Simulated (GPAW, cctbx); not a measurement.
# Spherical atoms fitted to a bonded crystal: ScAg

ScAg (space group Pm3̄m, No. 221), with a = 3.438 Å. X-ray intensities were simulated from a density by PBE in GPAW (a 450 eV cutoff and 7 × 7 × 7 k-points), with known thermal motion and noise (60,000 counts for the strongest reflection, and 1.5 % on top), and then refined in cctbx with spherical atoms, as is usual. The goodness of fit tells how far the misfit exceeds the noise, for three ranges of the data; d is the spacing of the reflecting planes.

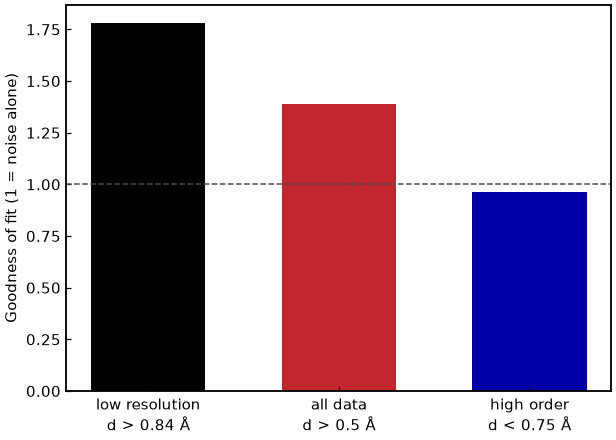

With the low-resolution data alone the goodness of fit is 1.8, with the high-order data 1.0. The shared and shifted outer electrons show at low angles; at high angles the cores do nearly all of the scattering, and they stay spherical. In all three fits the displacement parameters stay within 5 % or three standard uncertainties of the true ones.

The structure is taken as given: this run doesn't tell whether it is the form that the compound takes at room conditions.

Measured cost of the runs behind these results (ScAg), all on 1 thread of Intel Xeon at 2.80GHz (Skylake/Cascade Lake), shared host:

| program | run | level | atoms | k-mesh | cutoff | runs | wall time |
| --- | --- | --- | --- | --- | --- | --- | --- |
| GPAW | SCF and density | PBE | 2 | 7×7×7 | 450 eV | 1 | 25 s |
| cctbx | simulated reflections | – | – | – | – | 1 | 0.63 s |
| cctbx | refinement | – | – | – | – | 3 | 0.54 to 0.84 s each |

Each time is that of one step. Some steps read the files of earlier runs, which need not all be listed here.
